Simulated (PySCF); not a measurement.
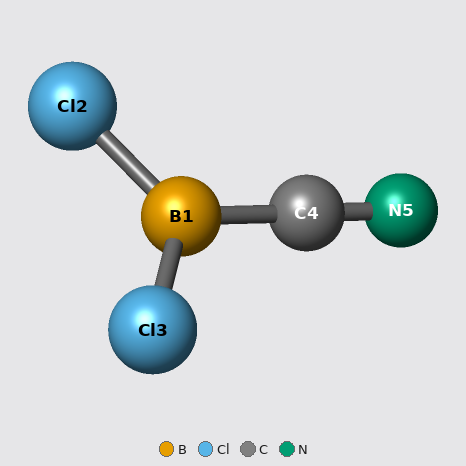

The geometry was computed by an optimisation with PBE0-D3(BJ)/def2-SVP. No frequency run is at hand to confirm it as a minimum. Method: B3LYP/pcJ-1 indirect spin-spin coupling, non-relativistic, gas phase (PySCF 2.14.0). Isotopes: 11B, 13C, 15N.

Give the spin–spin coupling constants of these pairs, with the number of bonds between them: B1/C4, C4/N5, B1/N5.

```csv
pair,bonds apart,J (Hz)
"B1, C4",1,126.3
"C4, N5",1,−17.4
"B1, N5",2,−1.9
```

Cost: the B3LYP/pcJ-1 indirect spin-spin coupling run behind this (5 atoms in its input) took 5.8 s (wall time) on one thread (processor not recorded).
